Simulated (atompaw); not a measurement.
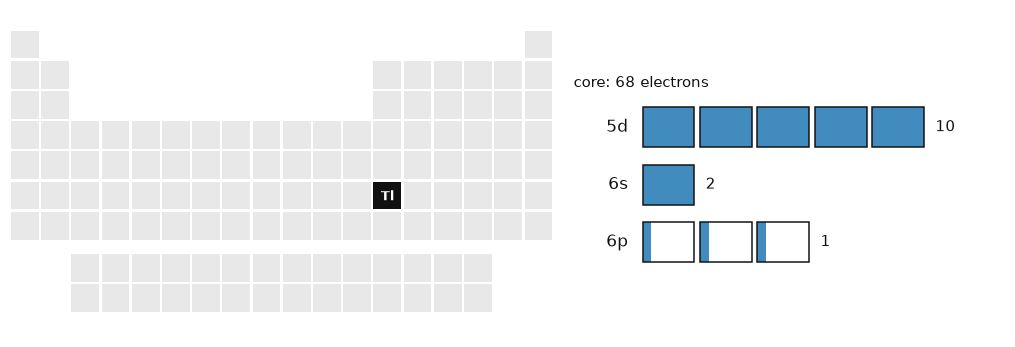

Left, the place of thallium in the periodic table; right, the valence shells of the reference configuration: a box for each of the 2l + 1 orbitals, shaded by the share of the shell that is filled, with the electron count at the right.

## Pseudopotential generation for Tl

System: thallium (Tl, Z = 81), core [Xe] 4f14, reference valence 5d10 6s2 6p1, valence charge 13.
Method: PAW (atompaw) potential, PBE, scalar-relativistic, made with atompaw 4.2.0.5.

### The input
```
Tl 81
GGA-PBE scalarrelativistic loggrid 2001 logderivrange -3 5 201
6 6 5 4 0 0
6 1 1
0 0 0
c
c
c
c
c
v
c
c
c
c
v
c
c
v
c
2
2.90 2.85 2.35 2.70
y
1.9
n
y
0.65
n
y
0.05
n
modrrkj vanderbiltortho sinc
bessel
2.90
2.90
2.90
2.90
2.90
2.90
```

The lines that ask for output files, and the closing END, are left off the end of the input.

Run as:
```bash
atompaw < Tl.input > Tl.log
```

### Log
```
 Completed calculations for Tl (AE)

 Exchange-correlation type: GGA, Perdew-Burke-Ernzerhof

 Radial integration grid is logarithmic
 r0 =   8.4913029E-05 h =   6.8779554E-03   n =      2001 rmax =   8.0000000E+01

 Scalar relativistic calculation

 AEatom converged in  39 iterations
   nz     =  81.00
   delta  =       2.329153023496E-15

 All Electron Orbital energies:
  n  l      occupancy      energy
  1  0      2.0000000E+00 -6.2943339E+03
  2  0      2.0000000E+00 -1.1206767E+03
  3  0      2.0000000E+00 -2.6749666E+02
  4  0      2.0000000E+00 -5.9704423E+01
  5  0      2.0000000E+00 -9.6283860E+00
  6  0      2.0000000E+00 -7.0163603E-01
  2  1      6.0000000E+00 -9.6367544E+02
  3  1      6.0000000E+00 -2.2232072E+02
  4  1      6.0000000E+00 -4.4899984E+01
  5  1      6.0000000E+00 -5.5930337E+00
  6  1      1.0000000E+00 -1.7422399E-01
  3  2      1.0000000E+01 -1.7557695E+02
  4  2      1.0000000E+01 -2.7563630E+01
  5  2      1.0000000E+01 -1.1381919E+00
  4  3      1.4000000E+01 -8.3806742E+00

 Total energy
   Total                    :   -40491.89238881840720

 ---
 Completed calculations for Tl (SC)

 Exchange-correlation type: GGA, Perdew-Burke-Ernzerhof

 Radial integration grid is logarithmic
 r0 =   8.4913029E-05 h =   6.8779554E-03   n =      2001 rmax =   8.0000000E+01

 Scalar relativistic calculation

 SCatom converged in   5 iterations
   nz     =  81.00
   delta  =       4.558232246521E-15

 Valence Electron Orbital energies:
  n  l      occupancy      energy
   6  0      2.0000000E+00 -7.0163603E-01
   6  1      1.0000000E+00 -1.7422398E-01
   5  2      1.0000000E+01 -1.1381919E+00

 Total energy
   Total                    :   -40491.89238876859599
   Valence                  :     -836.60302352145277

 PAW parameters:
       lmax =            2
         rc =    2.9061349345112726
        irc =         1519
   rc_shape =    2.8664309421557275
    rc_vloc =    2.3642920688436675
    rc_core =    2.7129656253112202
   Vloc: truncated form - Vps(r)=A.sin(qr)/r for r<rc
   Projector type: modified RKKJ projectors + Vanderbilt ortho.
   Sinc^2 compensation charge shape zeroed at   2.8664E+00

 Number of basis functions     6
 No.   n  nodes  l      Energy         Cp coeff         Occ
  1    6    5    0   -0.7016360E+00 -0.2097060E+02  0.2000000E+01
  2  999    6    0    0.1900000E+01 -0.1714552E+01  0.0000000E+00
  3    6    4    1   -0.1742240E+00 -0.5998122E+01  0.1000000E+01
  4  999    5    1    0.6500000E+00  0.9588574E-01  0.0000000E+00
  5    5    2    2   -0.1138192E+01  0.2162916E+01  0.1000000E+02
  6  999    3    2    0.5000000E-01  0.2866140E+01  0.0000000E+00

 Eigenvalues of overlap operator (in the basis of projectors):
    1       -7.08977795E-03
    2        3.55073351E-02
    3        2.70116277E+00
    4        5.57298181E+00
    5        5.90848049E+00
    6        4.76299700E+01

The overlap operator has at least one negative eigenvalue!
It might be not positive definite...
Program is stopping.
This probably means that your projectors are too similar
or that your PAW basis is incomplete.
Advice: try to change your input parameters (f.i. : reference energies).
```

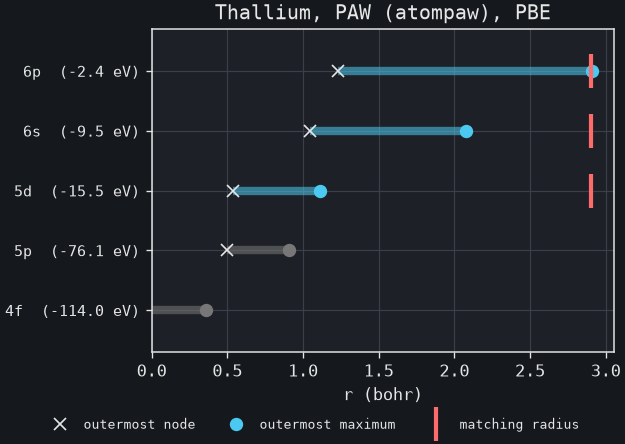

Outer shells of the all-electron reference atom: each bar runs from the outermost node (or the nucleus) to the outermost maximum of u(r); the tick is the radius chosen for the pseudo-wave. Shells without a tick have no pseudo-wave of their own. Levels, nodes and maxima are from ld1.x, scalar-relativistic.

- Radii against the shells: 5d: 2.90 bohr, outside the maximum; 6s: 2.90 bohr, outside the maximum; 6p: 2.90 bohr, between node and maximum.

### What the run reported

- outcome: ended with an error
- hardware: 1 CPU thread, shared host
- wall time: 9.3 s

### What went wrong

The generator stopped with the message “atompaw: The overlap operator has at least one negative eigenvalue!”. In words: the overlap operator built from these waves and projectors is not positive definite.
